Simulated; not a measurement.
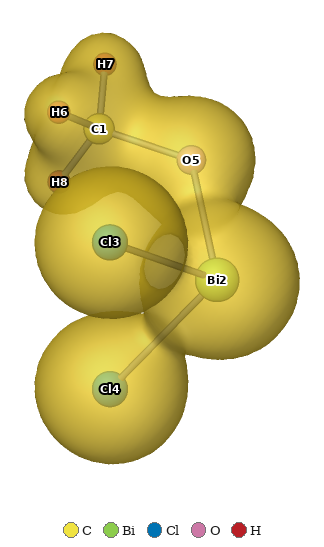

Figure 1: CH3BiCl2O (SMILES C[O][Bi]([Cl])[Cl]). Isosurface of the electron density at 0.4 e/Å³ (yellow), seen at an oblique angle.

Geometry: B3LYP-D3(BJ)/def2-SVP; core potentials replace the inner electrons of Bi.

The calculation used isolated molecule in a Gaussian basis; Kohn-Sham density functional theory, functional PBE0.

Input

```
basis:
  gaussian: {orbitals: def2-TZVPD}
crystal:
  periodic: [false, false, false]
  atoms:
    - {symbol: C, position_ang: [0.990091, -0.015831, 0.837449]}
    - {symbol: Bi, position_ang: [-0.412538, -0.320568, -1.883065]}
    - {symbol: Cl, position_ang: [-2.302818, -1.110758, -0.464176]}
    - {symbol: Cl, position_ang: [-0.789332, 2.127221, -1.605466]}
    - {symbol: O, position_ang: [1.102042, -0.532227, -0.474544]}
    - {symbol: H, position_ang: [0.137530, -0.459239, 1.383622]}
    - {symbol: H, position_ang: [1.919211, -0.264450, 1.376994]}
    - {symbol: H, position_ang: [0.866316, 1.082546, 0.838846]}
hamiltonian: {xc: {name: PBE0}}
output: {forces: true, orbitals: {seedname: orbitals}}
```

Run with:

```sh
dft run input.yaml --threads 2 --pin off --max-ram 4350MiB --events-out events.jsonl --progress --plain --runs-dir runs
```

### How is the density connected at this value?

At this value the surface is in one piece. It bridges the sampled C–O (1.41 Å), Bi–O (2.08 Å), Bi–Cl (2.49 Å) and C–H (1.10 Å) contacts, where the density stays above the isovalue. On the grid the lowest density along these lines, outside the cores, is 1.7 e/Å³ (C–O, 1.41 Å), 0.77 e/Å³ (Bi–O, 2.08 Å), 0.52 e/Å³ (Bi–Cl, 2.49 Å) and 1.9 e/Å³ (C–H, 1.10 Å).

Timing: the run behind this (8 atoms in its input) took 6.9 s of wall time on 2 threads of Intel Xeon 6975P-C (Granite Rapids). The host was shared with other jobs. The program was a development build.
